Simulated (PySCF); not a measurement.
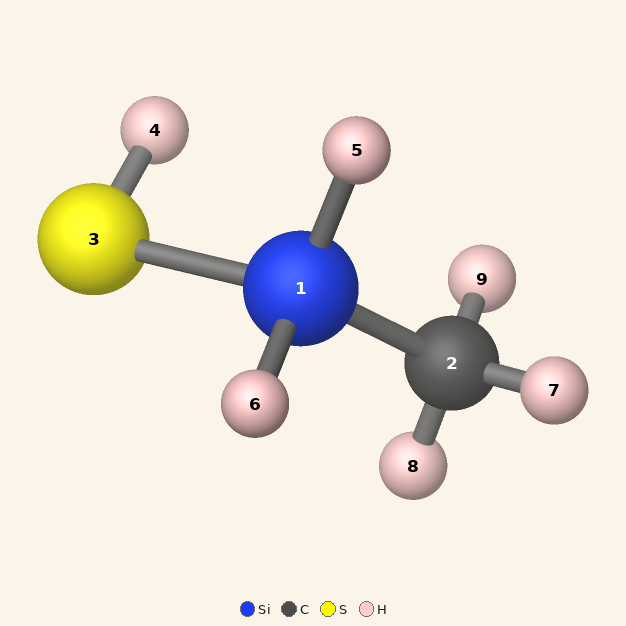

Numbered structure. Computed geometry: PBE0-D4/def2-TZVP optimisation. No frequency run is at hand to confirm it as a minimum.

Give these bond angles: C2–Si1–S3, C2–Si1–H5, C2–Si1–H6, S3–Si1–H5, S3–Si1–H6, Si1–C2–H7, Si1–C2–H8, Si1–C2–H9, Si1–S3–H4.

| angle | degrees |
| --- | --- |
| C2–Si1–S3 | 112.6 |
| C2–Si1–H5 | 109.9 |
| C2–Si1–H6 | 111.4 |
| S3–Si1–H5 | 110.2 |
| S3–Si1–H6 | 103.6 |
| Si1–C2–H7 | 110.4 |
| Si1–C2–H8 | 110.7 |
| Si1–C2–H9 | 110.7 |
| Si1–S3–H4 | 94.8 |

The PBE0-D4/def2-TZVP run behind this (9 atoms in its input) took 4.1 min of wall time on 4 threads of Arm Neoverse V1. The host was shared with other jobs.
